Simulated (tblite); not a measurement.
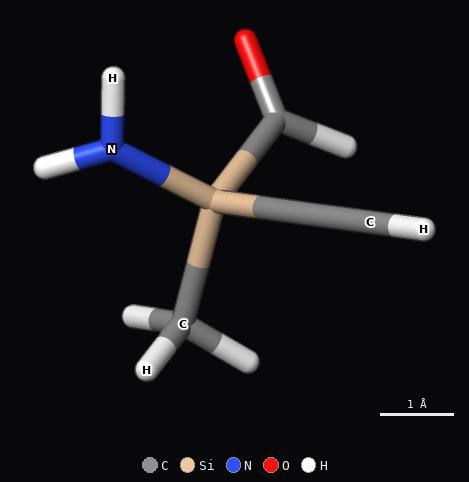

The structure as given in the input (stick view, seen at a tilt).

Run report: C₄H₇NOSi, frequency calculation

- system: C₄H₇NOSi
- method: GFN2-xTB harmonic vibrations, gas phase (tblite 0.8.0)

It belongs to a series of runs on one base structure; here: CH2 replaced by C=O.

The input
```
{"job": {"kind": "ir", "xc": "GFN2-xTB", "basis": "xTB"}, "charge": 0, "multiplicity": 1}
C     -0.099263    -0.514558    -2.886881
C     -0.007230    -0.260230    -1.715469
Si     0.111528     0.139750     0.094424
C      0.010600    -1.433677     1.150976
N      1.603557     0.944441     0.381443
C     -1.436322     1.248106     0.426218
O     -1.363228     2.385974     0.821260
H     -0.175736    -0.738910    -3.912332
H      0.880685    -2.058750     0.978865
H     -0.034579    -1.208523     2.212803
H     -0.868929    -2.018076     0.899555
H      1.726527     1.888525     0.052183
H      2.093972     0.808489     1.249930
H     -2.442259     0.816964     0.224860
```

The first line tells a small driver script what to run in tblite; the rest is the geometry in Å.

Machine: 1 CPU thread, shared host.

Launch command:
```bash
OMP_NUM_THREADS=1 python <driver script> task.json out
```

What the program printed
```
mode    cm-1     km/mol
  1     -47.9     12.41
  2      46.4      6.03
  3      99.1      1.35
  4     103.7      2.85
  5     114.0      0.62
  6     138.0     14.94
  7     166.7      1.02
  8     194.7      4.19
  9     275.6     17.44
 10     293.3     24.19
 11     378.9     35.47
 12     445.2    182.64
 13     599.5     13.17
 14     658.3     15.43
 15     678.9     32.84
 16     684.4     31.86
 17     722.7      0.29
 18     746.7     10.46
 19     798.1     35.43
 20     838.5    117.93
 21     850.8    204.72
 22     935.6    227.36
 23    1368.8     43.84
 24    1373.6      8.44
 25    1482.9      2.14
 26    1487.8      0.75
 27    1504.7     53.29
 28    1742.5    178.47
 29    2206.1     34.50
 30    2678.3    179.52
 31    3036.8     25.80
 32    3050.0     25.56
 33    3055.0     20.84
 34    3353.1      0.51
 35    3475.6      9.25
 36    3510.7      0.30
```

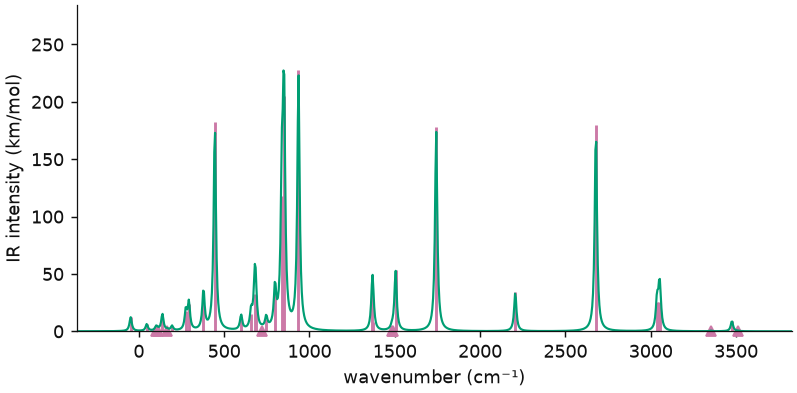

Harmonic infrared spectrum, unscaled: sticks (degenerate modes added up, dark ones marked on the axis) with a Lorentzian envelope of 16 cm⁻¹ full width, scaled to the tallest stick; imaginary modes are drawn at negative wavenumbers. 36 modes from 48i to 3511 cm⁻¹, 1 imaginary beyond 8i (48i cm⁻¹): not a clean minimum; so soft a mode can be a shallow saddle, an incomplete relaxation or noise of the force constants. The strongest line is at 936 cm⁻¹ (227 km/mol).

Summary

```csv
quantity,value
outcome,converged
total energy,−564.1468 eV
zero-point energy,61.6070 kcal/mol
wall time,1.8 s
peak memory,0.18 GiB
```

Hardware: one thread of Intel Xeon at 2.5 GHz. The machine was shared with other jobs.
